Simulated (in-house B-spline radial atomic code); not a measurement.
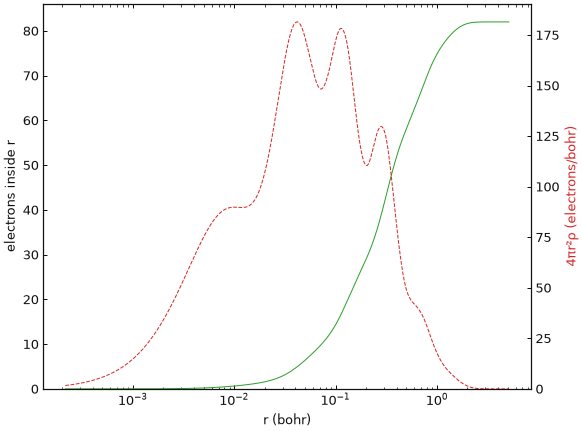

The Np¹¹⁺ ion; electrons: 1s1 2s2 2p6 3s2 3p6 3d10 4s2 4p6 4d10 4f14 5s2 5p6 5d10 6s2 6p3 (open shells shared over both j by 2j + 1). Method: Dirac-Hartree-Fock, average of configuration, Fermi nucleus, basis-set limit; computed with an in-house B-spline radial code.

```
Z = 93
electrons = 82.0
configuration = 1s1 2s2 2p6 3s2 3p6 3d10 4s2 4p6 4d10 4f14 5s2 5p6 5d10 6s2 6p3
hamiltonian = dirac
method = hf
spin_polarised = False
nucleus = fermi
rms_radius = 5.743554869145866
mass_number = 237
atomic_mass = 237.04817164
speed_of_light = 137.035999084
```

The plot shows the number of electrons inside radius r (solid) and the radial density 4πr²ρ (dashed).

Q: Describe it and give its main numbers.

Answer: The count levels off at 82 electrons. Half of them lie within 0.299 bohr, 90 % within 0.950 bohr and 99 % within 1.78 bohr. The radial density has minima at 0.012, 0.072 and 0.20 bohr, where the count stands at 0.8, 9.8 and 29.2; these part the shells that the density resolves.

The calculation behind this took 1.4 s of wall time on one thread (processor not recorded).
